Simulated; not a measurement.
# CoSn3: magnetic states, part 2 of 2

The task, for CoSn3: sweep the held total moment.

DFT PBEsol, scalar-relativistic, plane waves, PAW. The steps go on from the part before.

## 6. Held total moment: 1.5 μB

Contents of input.yaml:

```yaml
crystal:
  lattice:
    - [0.0, 3.479305132, 3.479305132]
    - [3.479305132, 0.0, 3.479305132]
    - [3.479305132, 3.479305132, 0.0]
  atoms:
    - { symbol: Sn, position: [0.25, 0.25, 0.25] }
    - { symbol: Sn, position: [0.75, 0.75, 0.75] }
    - { symbol: Sn, position: [0.5, 0.5, 0.5] }
    - { symbol: Co, position: [0.0, 0.0, 0.0] }
basis:
  ecutwfc: 420
kpoints:
  mp_grid: { grid: [10, 10, 10] }
hamiltonian:
  xc: pbesol
scf:
  occupations: { method: gaussian, width: 0.1 }
  lower_state_search: "off"
output:
  forces: true
  stress: true
  eigenvalues: true
magnetization:
  spin_polarized: true
  initial_magnetization: 1.5
  spin_locking: { lock_magnetization: hard }
```

Started as:

```console
dft run input.yaml --threads 1 --pin off --max-ram 2560MiB --backend cpu --events-out ev --progress --plain --runs-dir out
```

Standard output (excerpt; [...] marks lines left out):

```text
Warning: output.stress: scf.convergence.dr2_threshold = 1e-7 eV (the SCF's general default) is looser than the 4e-10 eV advised for a printed stress (1e-10 eV for each atom of the cell: 4). What an SCF threshold leaves in a stress goes as its square root, and in the free energy as the [...]
Warning: RAYON_NUM_THREADS=1 ignored (pool sized by the plan → 1); use --threads N
[...]
Pseudopotentials: kind: paw
Pseudopotential: Sn, paw, valence charge 14, recommended cutoff 420 eV (normal), Sn.paw
Pseudopotential: Co, paw, valence charge 17, recommended cutoff 420 eV (normal), Co.paw
Functional definition: PBEsol
[...]
Crystal: 4 atoms, lattice volume = 84.238 Å³
Basis set: ecut = 420 eV, 1639 PW (Γ), exchange–correlation on 72×72×72 points (8 copies of the dense FFT grid, shifted against one another)
Bands: 37, of which v1, the nominal top of the filled ones, is band 30 counted from 1 (29 counted from 0)
Symmetry: 48 space group operations
Space group: Fm-3m (ITA 225), of the structure as read, at distance tolerance 4.4e-5 Å
[...]
Magnetization: 1.5000 μB (30.2500 up, 28.7500 down)
Absolute magnetization: 1.6715 μB (∫|ρ↑−ρ↓|, with the PAW one-centre terms)
Spin contamination: 0.1096 ħ² per cell (⟨S²⟩ above its minimum at these occupations)
Per-site moments (μB) at R_I (Å): [(0.008567314812343864, 1.2429312356296975), (0.008567314812343723, 1.2429312356296973), (0.042014145668109446, 1.2429312356296973), (1.4760792946657666, 1.2429312356296973)]
Free energy (F): -22940.524767 eV
[...]
E sigma→0 (E₀):  -22940.514184 eV
Entropy (-TS):   -0.021165 eV (-5.291 meV/atom)
Fermi energy:    13.097655 (↑ 13.285349, ↓ 12.909961) eV
[...]
--- Forces (eV/Å), atoms counted from 1 ---
  atom   1  Sn     0.00000000     0.00000000    -0.00000000
  atom   2  Sn     0.00000000    -0.00000000     0.00000000
  atom   3  Sn     0.00000000    -0.00000000     0.00000000
  atom   4  Co    -0.00000000     0.00000000     0.00000000
[...]
--- Stress (GPa, compression-positive) ---
        0.959361       0.000000       0.000000
       -0.000000       0.959361      -0.000000
        0.000000       0.000000       0.959361
  P = ⅓ Tr σ = 0.9594 GPa (9.594 kbar)
--- Band table (eV; the first three rows and the last of 94) ---
[...]
```

It took 25 s on 1 thread of Arm Neoverse V2, shared host; peak memory 0.51 GiB.

Read-out: -5735.1285 eV/atom at zero smearing, pressure 0.96 GPa and no gap on the mesh. Site moments in spheres: Co +1.48 μB; cell moment 1.50 μB.

## 7. Held total moment set to 1.88 μB

Changes to input.yaml since step 6:

```diff
@@ -25,3 +25,3 @@
   spin_polarized: true
-  initial_magnetization: 1.5
+  initial_magnetization: 1.88
   spin_locking: { lock_magnetization: hard }
```

Started as:

```console
dft run input.yaml --threads 1 --pin off --max-ram 2560MiB --backend cpu --events-out ev --progress --plain --runs-dir out
```

Standard output (excerpt; [...] marks lines left out):

```text
[...]
SCF converged after 19 iterations
Stability checked in part: among states of this total moment the steps that led to this state did not find it unstable. No probe was made; neither looks for a lower state of another moment (fixed_total_moment; see scf.lower_state_search)
Magnetization: 1.8800 μB (30.4400 up, 28.5600 down)
Absolute magnetization: 1.9337 μB (∫|ρ↑−ρ↓|, with the PAW one-centre terms)
Spin contamination: 0.0952 ħ² per cell (⟨S²⟩ above its minimum at these occupations)
Per-site moments (μB) at R_I (Å): [(0.03992215688929029, 1.2429312356296975), (0.039922156889290204, 1.2429312356296973), (0.07547210057684854, 1.2429312356296973), (1.6717017765615223, 1.2429312356296973)]
Free energy (F): -22940.431157 eV
[...]
E sigma→0 (E₀):  -22940.417661 eV
Entropy (-TS):   -0.026991 eV (-6.748 meV/atom)
Fermi energy:    13.143761 (↑ 13.445228, ↓ 12.842294) eV
[...]
--- Forces (eV/Å), atoms counted from 1 ---
  atom   1  Sn     0.00000000    -0.00000000    -0.00000000
  atom   2  Sn    -0.00000000     0.00000000     0.00000000
  atom   3  Sn     0.00000000    -0.00000000     0.00000000
  atom   4  Co    -0.00000000     0.00000000     0.00000000
[...]
--- Stress (GPa, compression-positive) ---
        1.574467       0.000000       0.000000
       -0.000000       1.574467       0.000000
       -0.000000       0.000000       1.574467
  P = ⅓ Tr σ = 1.5745 GPa (15.745 kbar)
--- Band table (eV; the first three rows and the last of 94) ---
[...]
```

Run time: 28 s. Hardware: 1 thread of Arm Neoverse V2, shared host; peak memory 0.5 GiB.

This run gives -5735.1044 eV/atom at zero smearing, pressure 1.57 GPa and no gap on the mesh. Site moments in spheres: Sn +0.08, Co +1.67 μB; cell moment 1.88 μB.

## 8. Held total moment: 2.25 μB

Changes to input.yaml since step 7:

```diff
@@ -25,3 +25,3 @@
   spin_polarized: true
-  initial_magnetization: 1.88
+  initial_magnetization: 2.25
   spin_locking: { lock_magnetization: hard }
```

Started as:

```console
dft run input.yaml --threads 1 --pin off --max-ram 2560MiB --backend cpu --events-out ev --progress --plain --runs-dir out
```

Standard output (excerpt; [...] marks lines left out):

```text
Warning: output.stress: scf.convergence.dr2_threshold = 1e-7 eV (the SCF's general default) is looser than the 4e-10 eV advised for a printed stress (1e-10 eV for each atom of the cell: 4). What an SCF threshold leaves in a stress goes as its square root, and in the free energy as the [...]
Warning: RAYON_NUM_THREADS=1 ignored (pool sized by the plan → 1); use --threads N
[...]
[... 4 set-up lines as earlier in the session ...]
[...]
Crystal: 4 atoms, lattice volume = 84.238 Å³
Basis set: ecut = 420 eV, 1639 PW (Γ), exchange–correlation on 72×72×72 points (8 copies of the dense FFT grid, shifted against one another)
Bands: 37, of which v1, the nominal top of the filled ones, is band 30 counted from 1 (29 counted from 0)
[... 2 set-up lines as earlier in the session ...]
[...]
Magnetization: 2.2500 μB (30.6250 up, 28.3750 down)
Absolute magnetization: 2.2508 μB (∫|ρ↑−ρ↓|, with the PAW one-centre terms)
Spin contamination: 0.0735 ħ² per cell (⟨S²⟩ above its minimum at these occupations)
Per-site moments (μB) at R_I (Å): [(0.0796341418994042, 1.2429312356296975), (0.07963414189940386, 1.2429312356296973), (0.11354330515700813, 1.2429312356296973), (1.8173726702699262, 1.2429312356296973)]
Free energy (F): -22940.299448 eV
[...]
E sigma→0 (E₀):  -22940.284529 eV
Entropy (-TS):   -0.029838 eV (-7.460 meV/atom)
Fermi energy:    13.170995 (↑ 13.579935, ↓ 12.762055) eV
[...]
--- Forces (eV/Å), atoms counted from 1 ---
  atom   1  Sn     0.00000000    -0.00000000    -0.00000000
  atom   2  Sn     0.00000000    -0.00000000     0.00000000
  atom   3  Sn     0.00000000    -0.00000000    -0.00000000
  atom   4  Co    -0.00000000     0.00000000     0.00000000
[...]
--- Stress (GPa, compression-positive) ---
        2.260284       0.000000      -0.000000
        0.000000       2.260284       0.000000
       -0.000000      -0.000000       2.260284
  P = ⅓ Tr σ = 2.2603 GPa (22.603 kbar)
--- Band table (eV; the first three rows and the last of 94) ---
[...]
```

Wall time 23 s (1 thread of Arm Neoverse V2, shared host); peak memory 0.5 GiB.

Result: -5735.0711 eV/atom at zero smearing, pressure 2.26 GPa and no gap on the mesh. Site moments in spheres: Sn +0.08 (×2), Sn +0.11, Co +1.82 μB; cell moment 2.25 μB.

## 9. Held total moment set to 2.62 μB

Changes to input.yaml since step 8:

```diff
@@ -25,3 +25,3 @@
   spin_polarized: true
-  initial_magnetization: 2.25
+  initial_magnetization: 2.62
   spin_locking: { lock_magnetization: hard }
```

Started as:

```console
dft run input.yaml --threads 1 --pin off --max-ram 2560MiB --backend cpu --events-out ev --progress --plain --runs-dir out
```

Standard output (excerpt; [...] marks lines left out):

```text
[...]
SCF converged after 15 iterations
Stability checked in part: among states of this total moment the steps that led to this state did not find it unstable. No probe was made; neither looks for a lower state of another moment (fixed_total_moment; see scf.lower_state_search)
an eigenvalue changed by more than its tolerance at an iteration that met the thresholds in force, so the SCF went on 1 time: the last check found none over its tolerance
Magnetization: 2.6200 μB (30.8100 up, 28.1900 down)
Absolute magnetization: 2.6204 μB (∫|ρ↑−ρ↓|, with the PAW one-centre terms)
Spin contamination: 0.0561 ħ² per cell (⟨S²⟩ above its minimum at these occupations)
Per-site moments (μB) at R_I (Å): [(0.11948552790797085, 1.2429312356296975), (0.11948552790797064, 1.2429312356296973), (0.15025676813640226, 1.2429312356296973), (1.9557780509752478, 1.2429312356296973)]
Free energy (F): -22940.130002 eV
[...]
E sigma→0 (E₀):  -22940.113420 eV
Entropy (-TS):   -0.033165 eV (-8.291 meV/atom)
Fermi energy:    13.181536 (↑ 13.682776, ↓ 12.680295) eV
[...]
--- Forces (eV/Å), atoms counted from 1 ---
  atom   1  Sn     0.00000000    -0.00000000    -0.00000000
  atom   2  Sn    -0.00000000     0.00000000     0.00000000
  atom   3  Sn     0.00000000     0.00000000    -0.00000000
  atom   4  Co    -0.00000000     0.00000000     0.00000000
[...]
--- Stress (GPa, compression-positive) ---
        2.975392       0.000000       0.000000
        0.000000       2.975392      -0.000000
       -0.000000       0.000000       2.975392
  P = ⅓ Tr σ = 2.9754 GPa (29.754 kbar)
--- Band table (eV; the first three rows and the last of 94) ---
[...]
```

Run time: 27 s. Hardware: 1 thread of Arm Neoverse V2, shared host; peak memory 0.51 GiB.

Read-out: -5735.0284 eV/atom at zero smearing, pressure 2.98 GPa and no gap on the mesh. Site moments in spheres: Sn +0.12 (×2), Sn +0.15, Co +1.96 μB; cell moment 2.62 μB.

## 10. Held total moment set to 3 μB

Changes to input.yaml since step 9:

```diff
@@ -25,3 +25,3 @@
   spin_polarized: true
-  initial_magnetization: 2.62
+  initial_magnetization: 3.0
   spin_locking: { lock_magnetization: hard }
```

Started as:

```console
dft run input.yaml --threads 1 --pin off --max-ram 2560MiB --backend cpu --events-out ev --progress --plain --runs-dir out
```

Standard output (excerpt; [...] marks lines left out):

```text
[...]
SCF converged after 16 iterations
Stability checked in part: among states of this total moment the steps that led to this state did not find it unstable. No probe was made; neither looks for a lower state of another moment (fixed_total_moment; see scf.lower_state_search)
an eigenvalue changed by more than its tolerance at an iteration that met the thresholds in force, so the SCF went on 2 times, its first undamped step at iteration 14: the last check found none over its tolerance
Magnetization: 3.0000 μB (31.0000 up, 28.0000 down)
Absolute magnetization: 3.0002 μB (∫|ρ↑−ρ↓|, with the PAW one-centre terms)
Spin contamination: 0.0419 ħ² per cell (⟨S²⟩ above its minimum at these occupations)
Per-site moments (μB) at R_I (Å): [(0.16242096622256594, 1.2429312356296975), (0.16242096622256597, 1.2429312356296973), (0.1886052799135482, 1.2429312356296973), (2.0853622210762714, 1.2429312356296973)]
Free energy (F): -22939.925259 eV
[...]
E sigma→0 (E₀):  -22939.909088 eV
Entropy (-TS):   -0.032342 eV (-8.085 meV/atom)
Fermi energy:    13.171306 (↑ 13.748856, ↓ 12.593757) eV
[...]
--- Forces (eV/Å), atoms counted from 1 ---
  atom   1  Sn    -0.00000000    -0.00000000     0.00000000
  atom   2  Sn    -0.00000000     0.00000000    -0.00000000
  atom   3  Sn     0.00000000     0.00000000     0.00000000
  atom   4  Co    -0.00000000     0.00000000     0.00000000
[...]
--- Stress (GPa, compression-positive) ---
        3.683682       0.000000       0.000000
        0.000000       3.683682      -0.000000
        0.000000      -0.000000       3.683682
  P = ⅓ Tr σ = 3.6837 GPa (36.837 kbar)
--- Band table (eV; the first three rows and the last of 94) ---
[...]
```

It took 31 s on 1 thread of Arm Neoverse V2, shared host; peak memory 0.51 GiB.

Read-out: -5734.9773 eV/atom at zero smearing, pressure 3.68 GPa and no gap on the mesh. Site moments in spheres: Sn +0.16 (×2), Sn +0.19, Co +2.09 μB; cell moment 3.00 μB.

## 11. Summary: the held total moment

The total moment of the cell is held at each value, at fixed atoms.

```
held moment (μB/cell)  energy above the lowest (meV/atom)  pressure (GPa)
                 0.00                                5.48            -0.8
                 0.38                                2.90            -0.5
                 0.75                                0.00             0.0
                 1.12                                3.46             0.4
                 1.50                                16.2             1.0
                 1.88                                40.3             1.6
                 2.25                                73.6             2.3
                 2.62                                 116             3.0
                 3.00                                 167             3.7
```

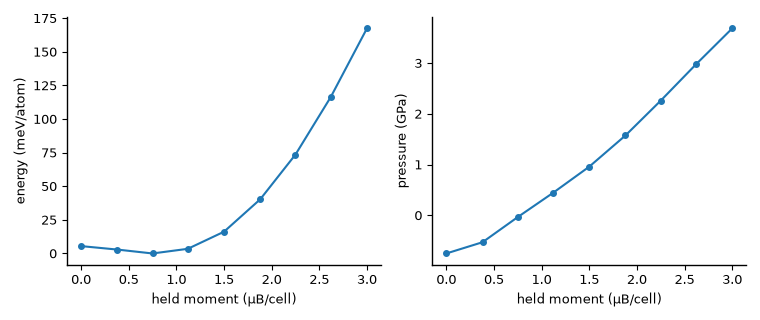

Energy above the lowest point and pressure against the held moment.

## 12. Outcome

This closing draws on all 2 parts.

| quantity | value |
| --- | --- |
| held moment of lowest energy | 0.75 μB/cell |

**Reading.** The energy is lowest at 0.75 μB per cell on this grid, 5.48 meV/atom under the state without net moment. The pressure climbs by 4.4 GPa from the first to the last point: a larger moment wants a larger cell.
